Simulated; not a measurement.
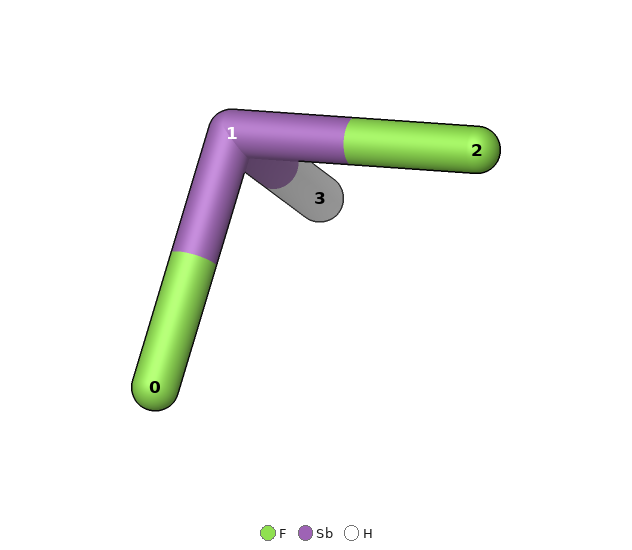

The picture shows the input geometry. Atoms are numbered from 0, in the order of the input.

Input file:

```yaml
crystal:
  periodic: [false, false, false]
  atoms:
    - {symbol: F, position_ang: [1.118465, -0.685864, 0.970600]}
    - {symbol: Sb, position_ang: [-0.574266, -0.447223, 0.135817]}
    - {symbol: F, position_ang: [-0.605206, 1.446416, 0.315602]}
    - {symbol: H, position_ang: [0.116508, -0.373630, -1.442419]}
basis:
  gaussian: {orbitals: def2-SVP}
hamiltonian: {xc: {name: r2SCAN}, dispersion: d4}
md: {timestep: 0.5 fs, n_steps: 50, ensemble: nvt_nose_hoover, temperature: 1000, initial_velocities: maxwell_boltzmann, seed: 779}
```

Command:

```sh
dft run in.yaml --threads 2 --pin off --events-out ev --progress --plain --max-ram 32768MiB --backend cpu
```

Output (its end):

```
mean field -11984.09945743 eV, -440.4075319463 hartree, gradient 1.5e-5 eV, S^2 0.000000; 0 other end points of the search recorded, 0 dependent functions left out
the calculation of the forces begins
reference -11984.09946479 eV, -440.4075322165 hartree; 21, 21 occupied and 38, 38 virtual orbitals, 670 factors
md step    48: t =    24.00 fs  T =   731.5 K  F+E_penalty+E_count = -11984.11177891 eV  E_kin = 0.189117 eV  conserved = -11983.92621105 eV  (28 SCF iters)
these checks for a lower state are left out or cut short: starts, cluster_reference, orbital_swaps, neighbouring_geometries, increment
670 factors; their error is unknown
mean field -11984.10152339 eV, -440.4076078690 hartree, gradient 1.1e-5 eV, S^2 0.000000; 0 other end points of the search recorded, 0 dependent functions left out
the calculation of the forces begins
reference -11984.10153075 eV, -440.4076081391 hartree; 21, 21 occupied and 38, 38 virtual orbitals, 670 factors
md step    49: t =    24.50 fs  T =   740.3 K  F+E_penalty+E_count = -11984.11384282 eV  E_kin = 0.191384 eV  conserved = -11983.92622024 eV  (28 SCF iters)
these checks for a lower state are left out or cut short: starts, cluster_reference, orbital_swaps, neighbouring_geometries, increment
670 factors; their error is unknown
mean field -11984.10440084 eV, -440.4077136133 hartree, gradient 1.3e-5 eV, S^2 0.000000; 0 other end points of the search recorded, 0 dependent functions left out
the calculation of the forces begins
reference -11984.10440819 eV, -440.4077138833 hartree; 21, 21 occupied and 38, 38 virtual orbitals, 670 factors
670 factors; their error is unknown
mean field -11984.10440084 eV, -440.4077136133 hartree, gradient 1.3e-5 eV, S^2 0.000000; 1 other end points of the search recorded, 0 dependent functions left out
the calculation of the forces begins
reference -11984.10440819 eV, -440.4077138833 hartree; 21, 21 occupied and 38, 38 virtual orbitals, 670 factors
md step    50: t =    25.00 fs  T =   752.2 K  F+E_penalty+E_count = -11984.11671782 eV  E_kin = 0.194459 eV  conserved = -11983.92623799 eV  (25 SCF iters)
Total energy: -11984.11672517 eV, -440.4081665238 hartree
Atom 0 at     1.188709    -0.693457     1.004824 Å, force    -1.134864     0.100932    -0.529898 eV/Å
Atom 1 at    -0.585505    -0.456378     0.129275 Å, force     1.511766     0.919744    -0.033187 eV/Å
Atom 2 at    -0.605084     1.515917     0.327505 Å, force    -0.013786    -1.067043    -0.173060 eV/Å
Atom 3 at     0.147836    -0.434636    -1.521554 Å, force    -0.363116     0.046367     0.736145 eV/Å
Dipole moment:    -0.529567    -0.487016    -0.250808 e Å
```

The calculation finished and met its thresholds.

Run time: the run behind this (4 atoms in its input) took 73 s on 2 threads (processor not recorded). The program was a development build.
